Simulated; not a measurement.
# States layer by layer in Ba/Co(0001)

The density of states of Ba/Co(0001), projected onto the atoms of each layer (PBE, 6 × 6 k-points in the plane). Symbols along the top name the layers, the dashed line is the Fermi level. The brightest or darkest 1 % of values share one colour.

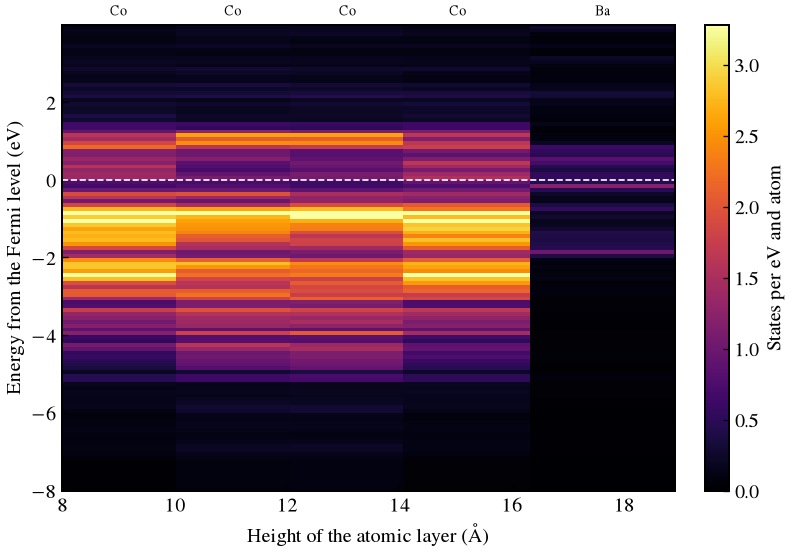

The filled Ba states in this window gather around −1.6 eV: 48 % of them lie within 0.75 eV of it. Within 1 eV of the Fermi level the Co layer at 9.0 Å has the most states, 1.65 per eV and atom, and the Ba layer at 17.6 Å (one atom a cell, where full layers have four) the fewest, 0.47. There is one Ba atom to 21.8 Å² of surface. Ba sits on the upper face alone, in fcc hollows; whether it would rather sit elsewhere isn't told here. The lower face is bare.

Unless a measurement is named, the values are calculated.

Run time: 11 min on 4 threads of Arm Neoverse V1, shared host (relaxation of atoms and DOS, PBE, spin-polarised, BaCo16, 17 atoms, k-mesh 6×6×1, cutoff 420 eV).
